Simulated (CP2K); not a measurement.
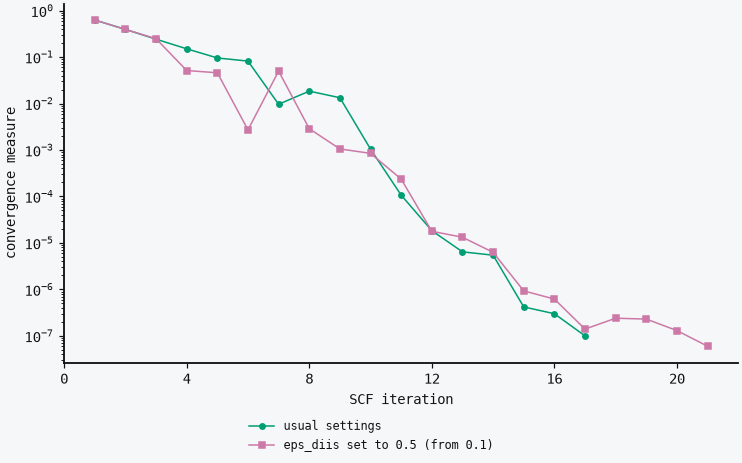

Two SCF runs that differ in one setting.
- system: C$_{2}$H$_{2}$N (SMILES [CH2-]C#N) (charge −1)
- method: RHF PM3 in CP2K 2026.2

Which runs converged, and in how many iterations?

Answer. “usual settings” converged in 17 iterations. “eps_diis set to 0.5 (from 0.1)” converged in 21 iterations. CP2K mixes the density linearly, with weight alpha, until the error falls below EPS_DIIS, and only then turns to DIIS. That happens at step 6 with the usual settings and at step 3 in the changed run. Both end at the same energy within 1 meV.

Two timed runs behind this (inputs of 5 atoms) took 0.4 s of wall time each, on one thread of Arm Neoverse N1. The hosts were shared, so the times are rough.
